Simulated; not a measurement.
```xyz
3
charge 0, multiplicity 2
H     0.7959    0.2360   -1.2865
C     0.2461    0.0786   -0.3875
C    -0.3882   -0.1015    0.6406
```

Geometry: a fixed input geometry, not necessarily a minimum.

What structure does this define?

The molecule is C2H. It is an open-shell species. All atoms lie on one line. Coordination: 1 C linear.

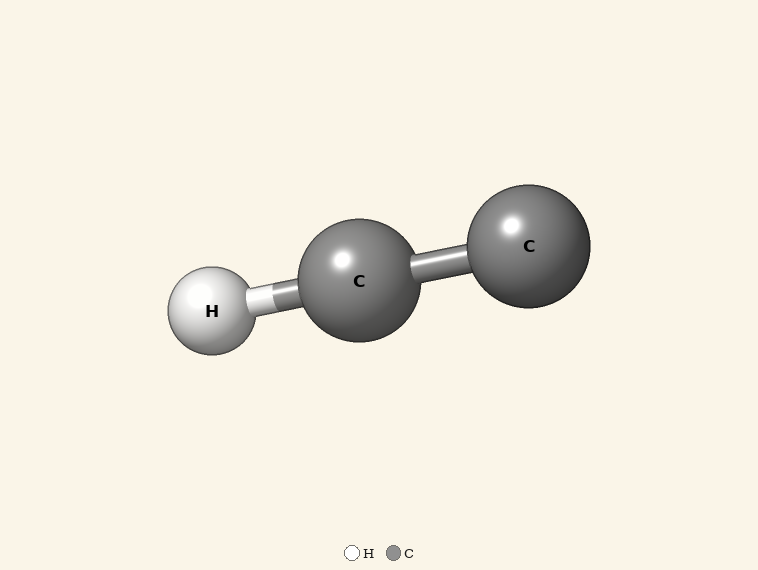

The picture comes from a calculation with the program.
